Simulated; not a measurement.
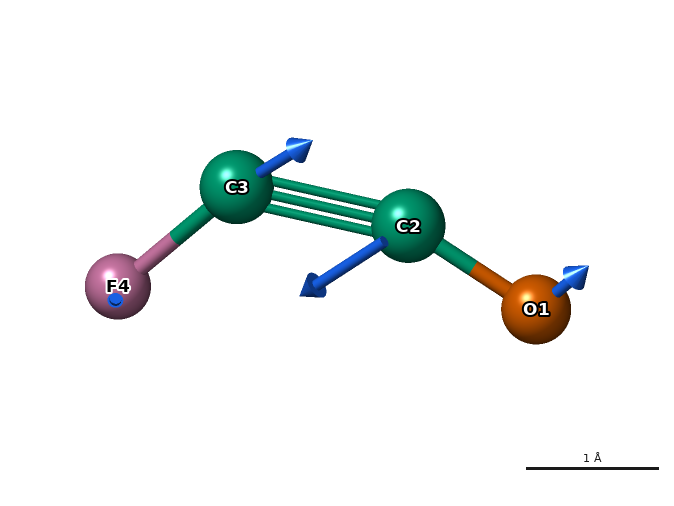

Arrows show the forces on the atoms, 0.2 Å of arrow for 1 eV/Å; forces under a tenth of the largest aren't drawn. The species is neutral and a spin doublet. Level of theory: PBE0-D4/def2-TZVPP.

On which atom is the force largest, and how large is it?

Answer. On C2: 4.49 eV/Å.

Which bond do the forces act along most?

Answer. C2–C3, now 1.340 Å: the forces pull its atoms together, so a first step downhill shortens it.

List the force components in the frame of the picture (x right, y up, z towards the viewer), in eV/Å.

| atom | Fx | Fy | Fz |
| --- | --- | --- | --- |
| O1 | 1.25 | 1.04 | 1.08 |
| C2 | −3.23 | −2.09 | −2.32 |
| C3 | 2.02 | 1.24 | 1.69 |
| F4 | −0.04 | −0.19 | −0.44 |

The run behind this (4 atoms in its input) took 7 s of wall time on 2 threads (processor not recorded). The program was a development build.
